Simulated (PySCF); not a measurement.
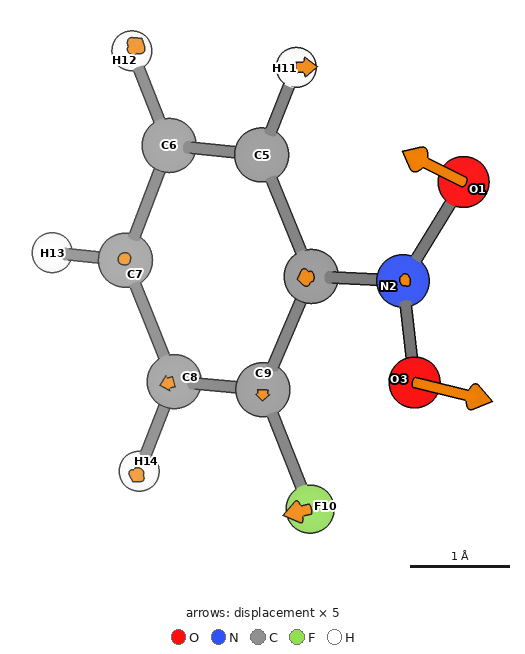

A relaxation of C$_{6}$H$_{4}$FNO$_{2}$. The starting structure is drawn; orange arrows show the displacements, 5 times their true length. The two geometries are superimposed by the best rigid fit.

The picture is a ball-and-stick view, seen from a free direction.

The start comes from GFN2-xTB. Its atoms were then displaced at random by about 0.01 Å.

Theory: PBE0-D3(BJ)/def2-SVP geometry optimisation, gas phase (PySCF). 

### What happened in the run?

The largest move after the best rigid fit is that of an O atom, 0.19 Å. Largest moves by element: O 0.19 Å, F 0.06 Å, H 0.05 Å, C 0.04 Å, N 0.02 Å. Some distances before and after: C–N 1.409 → 1.467 Å, C–C 1.367 → 1.392 Å, C–F 1.341 → 1.316 Å, C–H 1.116 → 1.092 Å. Among the angles between lasting bonds that change: C–C–C 116.4° → 120.0°, C–C–F 119.9° → 122.5°, C–C–C 121.9° → 119.5°. After 13 geometry steps the energy has fallen by 14.0 kJ/mol. Cost: 2.7 min on 1 thread of Arm Neoverse V1, with other jobs on the host.
